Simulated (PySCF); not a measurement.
## Electronic structure of C₂H₃BCl₃N (SMILES CC#N->B(Cl)(Cl)Cl) in real space

```xyz
10

B    -0.0473   -0.0092   -2.0715
N     0.0128   -0.0067   -0.4880
C     0.0443   -0.0052    0.6590
C     0.0752   -0.0062    2.1014
H    -0.9522   -0.0637    2.4895
H     0.5490    0.9182    2.4622
H     0.6468   -0.8755    2.4575
Cl    1.6953   -0.0060   -2.6090
Cl   -0.9527    1.5170   -2.5002
Cl   -0.9466   -1.5395   -2.4964
```

Geometry: PBE0-D3(BJ)/def2-SVP.

All numbers below come from wB97X-D/def2-SVPD, SCF density, gas phase in PySCF.

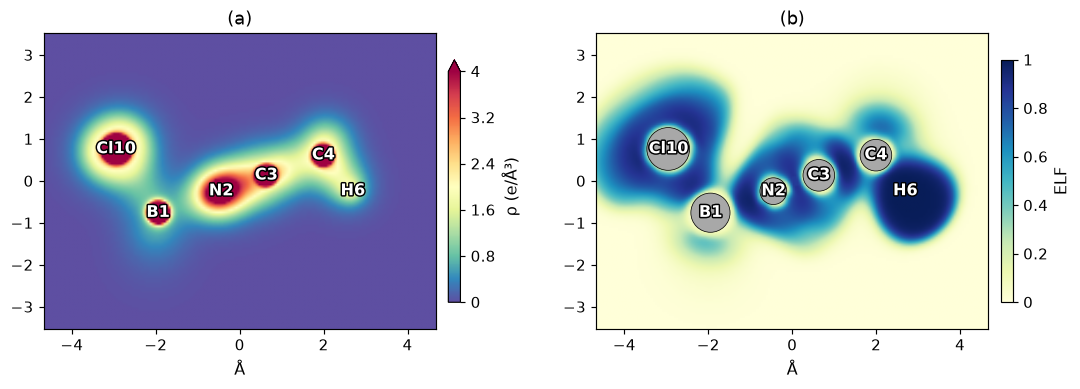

Figure 1. (a) electron density; (b) electron localisation function on the plane of atoms C3, C4 and H6. Grey discs cover the atomic cores in the ELF map.

Q: What does the map show?

A: The plane passes through B, N, C, H and Cl nuclei.
C–N (1.15 Å): the density is about 3.5 e/Å³ at the midpoint; the ELF peaks at about 0.85 between the atoms: a short, multiple covalent bond.
C–C (1.44 Å): the density is about 1.8 e/Å³ at the midpoint; the ELF peaks at about 0.95 between the atoms, as expected for a covalent bond.
B–N (1.58 Å): ρ at the midpoint is about 1.3 e/Å³; the ELF peaks at about 0.95 between the atoms; a shared but strongly polarised pair.
B–Cl (1.83 Å): the density is about 1.2 e/Å³ at the midpoint; the ELF peaks at about 0.90 between the atoms; a polar covalent bond.
C–H (1.10 Å): ρ at the midpoint is about 1.9 e/Å³; the ELF climbs to about 1 towards the hydrogen, as it does in any bond to H: an ordinary covalent bond to hydrogen.
The ELF also peaks beside Cl10, away from the bonds: lone-pair regions.

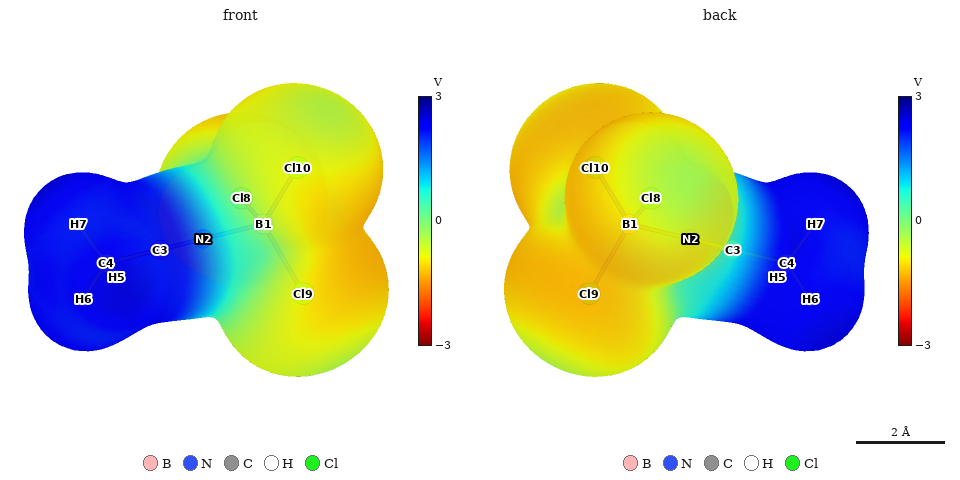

Figure 2. The molecular electrostatic potential painted on the density surface at 0.002 e/bohr³, seen from the front and from behind; the colour scale runs from red (negative) to blue (positive).

Q: Describe the electrostatic potential map.

A: The most negative region (about −1.3 V) lies over Cl8, Cl9 and Cl10, the most positive (about +2.5 V) over H5, H6 and H7.

Timing: the TDDFT wB97X-D/def2-SVPD run behind this (10 atoms in its input) took 27 s of wall time on one thread of Arm Neoverse V2, with a peak memory of 0.88 GiB. The host was shared with other jobs, which can slow a run.
